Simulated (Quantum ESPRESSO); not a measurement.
# FeSi (P2_13): zone-centre phonons

Which modes does FeSi (P2_13) have at the zone centre?

Program: Quantum ESPRESSO 7.5. Level of theory: DFT LDA, scalar-relativistic, plane waves, PseudoDojo norm-conserving pseudopotentials. Results are calculated unless marked as measured.

The database entry behind the starting cell differs from later determinations by our own check (an axis about 1.4 % long against later determinations), so it need not match the best structure at ambient conditions.

## 1. The structure

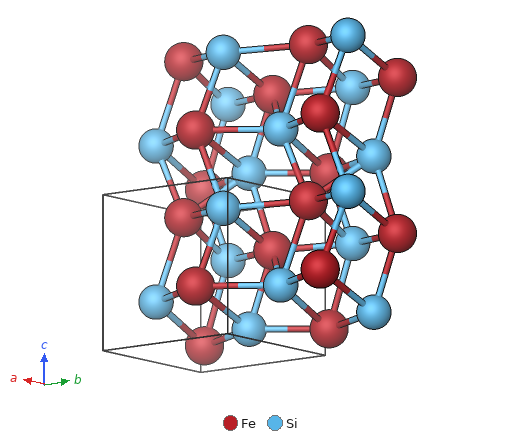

The cell as given, from a free direction (iron red, silicon blue). 1×2×2 cells are drawn.

## 2. A probe with smearing

Before anything dear is run, a loose run with smearing shows whether this is a metal and how far the cell is from rest.

The input, probe.in:

```
&control
   calculation = 'scf'
   prefix = 'x'
   outdir = './tmp'
   pseudo_dir = './pseudo'
   tprnfor = .true.
   tstress = .true.
   verbosity = 'high'
/
&system
   ibrav = 1
   celldm(1) = 8.59957668
   nat = 8
   ntyp = 2
   ecutwfc = 90.0
   occupations = 'smearing'
   smearing = 'gaussian'
   degauss = 0.01
/
&electrons
   conv_thr = 1.0d-07
   mixing_beta = 0.7
   electron_maxstep = 100
/
ATOMIC_SPECIES
 Fe     55.8450  Fe.upf
 Si     28.0850  Si.upf
ATOMIC_POSITIONS crystal
 Fe     0.136520000   0.136520000   0.136520000
 Fe     0.363480000   0.863480000   0.636520000
 Fe     0.636520000   0.363480000   0.863480000
 Fe     0.863480000   0.636520000   0.363480000
 Si     0.842400000   0.842400000   0.842400000
 Si     0.657600000   0.157600000   0.342400000
 Si     0.342400000   0.657600000   0.157600000
 Si     0.157600000   0.342400000   0.657600000
K_POINTS automatic
 4 4 4 0 0 0
```

The run is started by

```console
$ OMP_NUM_THREADS=1 mpirun -n 8 pw.x -nk 8 -in probe.in > probe.out
```

Log:

```text
[banners, grids, parts of the stress and lines that vanish by symmetry left out]
Program PWSCF v.7.5
     bravais-lattice index     =            1
     lattice parameter (alat)  =       8.5996  a.u.
[...]
kinetic-energy cutoff     =      90.0000  Ry
     charge density cutoff     =     360.0000  Ry
     scf convergence threshold =      1.0E-07
[...]
Exchange-correlation= SLA  PW   NOGX NOGC
                           (   1   4   0   0   0   0   0)
[...]
12 Sym. Ops. (no inversion) found ( 9 have fractional translation)
[...]
(     0          1          0      )
                  (     0          0          1      )
[...]
(  0.0000000  1.0000000  0.0000000 )
                  (  0.0000000  0.0000000  1.0000000 )
[...]
(     0         -1          0      )       (  0.0000000 )
[...]
End of self-consistent calculation
[...]
the Fermi energy is    15.1352 ev
!    total energy              =   -1036.38323270 Ry
[...]
convergence has been achieved in   9 iterations
[...]
atom    1 type  1   force =    -0.00850340   -0.00850340   -0.00850340
     atom    2 type  1   force =     0.00850340    0.00850340   -0.00850340
     atom    3 type  1   force =    -0.00850340    0.00850340    0.00850340
     atom    4 type  1   force =     0.00850340   -0.00850340    0.00850340
     atom    5 type  2   force =    -0.00699342   -0.00699342   -0.00699342
     atom    6 type  2   force =     0.00699342    0.00699342   -0.00699342
     atom    7 type  2   force =    -0.00699342    0.00699342    0.00699342
     atom    8 type  2   force =     0.00699342   -0.00699342    0.00699342
[...]
Total force =     0.038139     Total SCF correction =     0.000038
[...]
total   stress  (Ry/bohr**3)                   (kbar)     P=     -249.59
[...]
XML data file, charge density, pseudopotentials, collected wavefunctions

   JOB DONE.
```

It took 24 s on 8 MPI ranks of Arm Neoverse V1, shared host; 3.1 min of CPU time.

Read from the output:

```yaml
volume_per_atom: 11.78 Å³
pressure: -24.96 GPa
gap_on_the_k_mesh: 0.1239 eV
```

A gap of 0.12 eV on this mesh is too small to trust, so smearing is kept; the start stands at -25 GPa.

## 3. Relaxing the cell and atoms

The relaxation runs at a cutoff a fifth above that of the response, since stress converges more slowly with the basis than frequencies do. Forces and stress are brought to rest with tight thresholds.

relax.in, as its differences from probe.in of step 2:

```diff
@@ -1,3 +1,3 @@
 &control
-   calculation = 'scf'
+   calculation = 'vc-relax'
    prefix = 'x'
@@ -7,3 +7,5 @@
    tstress = .true.
-   verbosity = 'high'
+   forc_conv_thr = 2.0d-05
+   etot_conv_thr = 1.0d-07
+   nstep = 40
 /
@@ -14,11 +16,16 @@
    ntyp = 2
-   ecutwfc = 90.0
+   ecutwfc = 108
    occupations = 'smearing'
    smearing = 'gaussian'
-   degauss = 0.01
+   degauss = 0.002
 /
 &electrons
-   conv_thr = 1.0d-07
+   conv_thr = 1.0d-11
    mixing_beta = 0.7
    electron_maxstep = 100
+/
+&ions
+/
+&cell
+   press_conv_thr = 0.2
 /
```

The run is started by

```console
$ OMP_NUM_THREADS=1 mpirun -n 8 pw.x -nk 8 -in relax.in > relax.out
```

Log:

```text
[banners, grids, parts of the stress and lines that vanish by symmetry left out]
[banner, memory and clock lines left out]
Program PWSCF v.7.5

[...]
kinetic-energy cutoff     =     108.0000  Ry
     charge density cutoff     =     432.0000  Ry
     scf convergence threshold =      1.0E-11
[...]
energy convergence thresh.=      1.0E-07
     force convergence thresh. =      2.0E-05
     press convergence thresh. =      2.0E-01
     Exchange-correlation= SLA  PW   NOGX NOGC
                           (   1   4   0   0   0   0   0)
[...]
12 Sym. Ops. (no inversion) found ( 9 have fractional translation)
[...]
number of k points=    11  Gaussian smearing, width (Ry)=  0.0020
[...]
End of self-consistent calculation
[...]
the Fermi energy is    15.1223 ev
!    total energy              =   -1036.38149090 Ry
[...]
convergence has been achieved in  12 iterations
[...]
atom    1 type  1   force =    -0.00906306   -0.00906306   -0.00906306
     atom    2 type  1   force =     0.00906306    0.00906306   -0.00906306
     atom    3 type  1   force =    -0.00906306    0.00906306    0.00906306
     atom    4 type  1   force =     0.00906306   -0.00906306    0.00906306
     atom    5 type  2   force =    -0.00785297   -0.00785297   -0.00785297
     atom    6 type  2   force =     0.00785297    0.00785297   -0.00785297
     atom    7 type  2   force =    -0.00785297    0.00785297    0.00785297
     atom    8 type  2   force =     0.00785297   -0.00785297    0.00785297
     Total force =     0.041542     Total SCF correction =     0.000000
[...]
total   stress  (Ry/bohr**3)                   (kbar)     P=     -249.85
[...]
number of bfgs steps    =   0
[...]
CELL_PARAMETERS (alat=  8.59957668)
[...]
ATOMIC_POSITIONS (crystal)
Fe               0.1354661036        0.1354661036        0.1354661036
Fe               0.3645338964        0.8645338964        0.6354661036
Fe               0.6354661036        0.3645338964        0.8645338964
Fe               0.8645338964        0.6354661036        0.3645338964
[...]
New effective cutoffs (rho, wfc):  471.02  117.76
[...]
End of self-consistent calculation
[...]
the Fermi energy is    17.6635 ev
!    total energy              =   -1036.45241866 Ry
[...]
convergence has been achieved in  10 iterations
[...]
atom    1 type  1   force =     0.00386148    0.00386148    0.00386148
     atom    2 type  1   force =    -0.00386148   -0.00386148    0.00386148
     atom    3 type  1   force =     0.00386148   -0.00386148   -0.00386148
     atom    4 type  1   force =    -0.00386148    0.00386148   -0.00386148
     atom    5 type  2   force =    -0.00204522   -0.00204522   -0.00204522
     atom    6 type  2   force =     0.00204522    0.00204522   -0.00204522
[...]
Total force =     0.015137     Total SCF correction =     0.000001
[...]
total   stress  (Ry/bohr**3)                   (kbar)     P=       17.69
[...]
number of bfgs steps    =   1
[...]
CELL_PARAMETERS (alat=  8.59957668)
[...]
ATOMIC_POSITIONS (crystal)
[...]
New effective cutoffs (rho, wfc):  468.54  117.13
[...]
End of self-consistent calculation
[...]
the Fermi energy is    17.4999 ev
!    total energy              =   -1036.45277329 Ry
[...]
convergence has been achieved in  10 iterations
[...]
number of bfgs steps    =   4
[...]
New effective cutoffs (rho, wfc):  469.24  117.31
[...]
the Fermi energy is    17.5463 ev
!    total energy              =   -1036.45291027 Ry
[...]
convergence has been achieved in   8 iterations
[...]
Total force =     0.001102     Total SCF correction =     0.000001
[...]
total   stress  (Ry/bohr**3)                   (kbar)     P=        0.02
[...]
number of bfgs steps    =   5
[...]
New effective cutoffs (rho, wfc):  469.27  117.32
[...]
the Fermi energy is    17.5484 ev
!    total energy              =   -1036.45291156 Ry
[...]
convergence has been achieved in   7 iterations
[...]
Total force =     0.000744     Total SCF correction =     0.000001
[...]
total   stress  (Ry/bohr**3)                   (kbar)     P=        0.08
[...]
number of bfgs steps    =   6
[...]
New effective cutoffs (rho, wfc):  469.29  117.32
[...]
the Fermi energy is    17.5497 ev
!    total energy              =   -1036.45291233 Ry
[...]
convergence has been achieved in   8 iterations
[...]
Total force =     0.000195     Total SCF correction =     0.000000
[...]
total   stress  (Ry/bohr**3)                   (kbar)     P=        0.05
[...]
number of bfgs steps    =   7
[...]
CELL_PARAMETERS (alat=  8.59957668)
[...]
ATOMIC_POSITIONS (crystal)
[...]
New effective cutoffs (rho, wfc):  469.28  117.32
[...]
End of self-consistent calculation
[...]
the Fermi energy is    17.5495 ev
!    total energy              =   -1036.45291238 Ry
[...]
convergence has been achieved in   7 iterations
[...]
Total force =     0.000034     Total SCF correction =     0.000000
[...]
total   stress  (Ry/bohr**3)                   (kbar)     P=        0.01
[...]
bfgs converged in   9 scf cycles and   8 bfgs steps
[...]
End of BFGS Geometry Optimization
     Final enthalpy           =   -1036.4529123791 Ry
     File ./tmp/x.bfgs deleted, as requested
[...]
CELL_PARAMETERS (alat=  8.59957668)
[...]
ATOMIC_POSITIONS (crystal)
[...]
Si               0.3409125592        0.6590874408        0.1590874408
Si               0.1590874408        0.3409125592        0.6590874408
[...]
Final scf calculation at the relaxed structure.
[...]
kinetic-energy cutoff     =     108.0000  Ry
     charge density cutoff     =     432.0000  Ry
     scf convergence threshold =      2.6E-13
[...]
press convergence thresh. =      2.0E-01
     Exchange-correlation= SLA  PW   NOGX NOGC
                           (   1   4   0   0   0   0   0)
[...]
12 Sym. Ops. (no inversion) found ( 9 have fractional translation)
[...]
number of k points=    11  Gaussian smearing, width (Ry)=  0.0020
[...]
End of self-consistent calculation
[...]
the Fermi energy is    17.5495 ev
!    total energy              =   -1036.45284958 Ry
[...]
convergence has been achieved in  13 iterations
[...]
atom    1 type  1   force =    -0.00000776   -0.00000776   -0.00000776
     atom    2 type  1   force =     0.00000776    0.00000776   -0.00000776
     atom    3 type  1   force =    -0.00000776    0.00000776    0.00000776
     atom    4 type  1   force =     0.00000776   -0.00000776    0.00000776
     atom    5 type  2   force =     0.00000591    0.00000591    0.00000591
     atom    6 type  2   force =    -0.00000591   -0.00000591    0.00000591
     atom    7 type  2   force =     0.00000591   -0.00000591   -0.00000591
     atom    8 type  2   force =    -0.00000591    0.00000591   -0.00000591
     Total force =     0.000034     Total SCF correction =     0.000000
[...]
total   stress  (Ry/bohr**3)                   (kbar)     P=       -0.02
[...]
XML data file, charge density, pseudopotentials, collected wavefunctions
```

It took 3.8 min on 8 MPI ranks; 30 min of CPU time.

Step by step:

```tsv
step	energy less that of the first step (eV)	largest force (eV/Å)	pressure (GPa)	volume (Å³)
1	0.0000	0.4036	-24.98	94.24
2	-0.9650	0.1720	1.77	82.74
3	-0.9698	0.0895	-0.43	83.40
4	-0.9710	0.0619	-0.23	83.32
5	-0.9717	0.0204	-0.04	83.23
6	-0.9717	0.0123	0.00	83.21
7	-0.9717	0.0094	0.01	83.20
8	-0.9717	0.0023	0.01	83.20
9	-0.9717	0.0004	0.00	83.20
10	-0.9709	0.0003	0.00	83.20
```

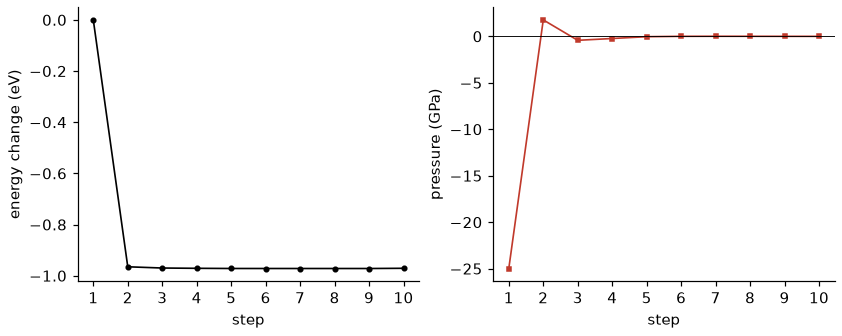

Energy and pressure along the relaxation.

```tsv
conventional cell, symmetrised	before	after	change
a (Å)	4.551	4.366	-4.1 %
b (Å)	4.551	4.366	-4.1 %
c (Å)	4.551	4.366	-4.1 %
volume (Å³/atom)	11.78	10.40	-11.7 %
```

The atoms that moved most (Å, as changes of fractional coordinates times the final cell):

```tsv
atom	dx	dy	dz	length
Si5	-0.006	-0.006	-0.006	0.011
Si8	0.006	-0.006	0.006	0.011
Si6	0.006	0.006	-0.006	0.011
Si7	-0.006	0.006	0.006	0.011
```

The relaxed structure:

```
Fe Si
1.0
     4.36554    0.00000    0.00000
     0.00000    4.36554    0.00000
     0.00000    0.00000    4.36554
Fe Si
4 4
Cartesian
  0.5972 0.5972 0.5972
  1.5855 3.7683 2.7800
  2.7800 1.5855 3.7683
  3.7683 2.7800 1.5855
  3.6710 3.6710 3.6710
  2.8773 0.6945 1.4883
  1.4883 2.8773 0.6945
  0.6945 1.4883 2.8773
```

The last row of the table of steps is pw.x's closing run on a basis chosen anew for the final cell, so its energy can jump.

Read from the output:

| Quantity | Value |
| --- | --- |
| volume per atom | 10.40 Å³ |
| pressure | -0.002 GPa |
| gap on the k-mesh | 0.1470 eV |

The volume changes by -11.7 % from the cell with which this run began.

## 4. Self-consistent run for the response

Perturbation theory inherits every error of the wavefunctions, so the threshold is set near the limit of the arithmetic. Smearing stays on, as the first look found no gap above 0.3 eV.

The input, scf.in:

```
&control
   calculation = 'scf'
   prefix = 'x'
   outdir = './tmp'
   pseudo_dir = './pseudo'
   tprnfor = .true.
   tstress = .true.
/
&system
   ibrav = 1
   celldm(1) = 8.24967857
   nat = 8
   ntyp = 2
   ecutwfc = 90.0
   occupations = 'smearing'
   smearing = 'gaussian'
   degauss = 0.002
/
&electrons
   conv_thr = 1.0d-12
   mixing_beta = 0.7
   electron_maxstep = 100
/
ATOMIC_SPECIES
 Fe     55.8450  Fe.upf
 Si     28.0850  Si.upf
ATOMIC_POSITIONS crystal
 Fe     0.136803384   0.136803384   0.136803384
 Fe     0.363196616   0.863196616   0.636803384
 Fe     0.636803384   0.363196616   0.863196616
 Fe     0.863196616   0.636803384   0.363196616
 Si     0.840912559   0.840912559   0.840912559
 Si     0.659087441   0.159087441   0.340912559
 Si     0.340912559   0.659087441   0.159087441
 Si     0.159087441   0.340912559   0.659087441
K_POINTS automatic
 4 4 4 0 0 0
```

The run is started by

```console
$ OMP_NUM_THREADS=1 mpirun -n 8 pw.x -nk 8 -in scf.in > scf.out
```

Log:

```text
[banners, grids, parts of the stress and lines that vanish by symmetry left out]
[banner, memory and clock lines left out]
Program PWSCF v.7.5

[...]
kinetic-energy cutoff     =      90.0000  Ry
     charge density cutoff     =     360.0000  Ry
     scf convergence threshold =      1.0E-12
[...]
Exchange-correlation= SLA  PW   NOGX NOGC
                           (   1   4   0   0   0   0   0)
[...]
12 Sym. Ops. (no inversion) found ( 9 have fractional translation)
[...]
number of k points=    11  Gaussian smearing, width (Ry)=  0.0020
[...]
End of self-consistent calculation
[...]
the Fermi energy is    17.5494 ev
!    total energy              =   -1036.45266975 Ry
[...]
convergence has been achieved in  11 iterations
[...]
atom    1 type  1   force =    -0.00000873   -0.00000873   -0.00000873
     atom    2 type  1   force =     0.00000873    0.00000873   -0.00000873
     atom    3 type  1   force =    -0.00000873    0.00000873    0.00000873
     atom    4 type  1   force =     0.00000873   -0.00000873    0.00000873
     atom    5 type  2   force =     0.00000514    0.00000514    0.00000514
     atom    6 type  2   force =    -0.00000514   -0.00000514    0.00000514
     atom    7 type  2   force =     0.00000514   -0.00000514   -0.00000514
     atom    8 type  2   force =    -0.00000514    0.00000514   -0.00000514
     Total force =     0.000035     Total SCF correction =     0.000001
[...]
total   stress  (Ry/bohr**3)                   (kbar)     P=       -0.62
[...]
XML data file, charge density, pseudopotentials, collected wavefunctions
```

Elapsed: 19 s, on 8 MPI ranks; 2.6 min of CPU time.

This step gave:

* pressure: -0.062 GPa
* gap on the k-mesh: 0.1469 eV

The cell stands at -0.062 GPa, close enough for phonons.

(Part 1 of 3 ends here.)

[Host names and launcher messages were left out of these logs when they were recorded.]

[Logs are printed without paths, hosts, clocks, repeated set-up lines and the standing remarks that a program may print on its own settings, such as how far it seeks lower states.]

[Hosts, paths, dates, database ids (printed as entryN), source tags and the programs' standing remarks are cut or masked in the printed files.]
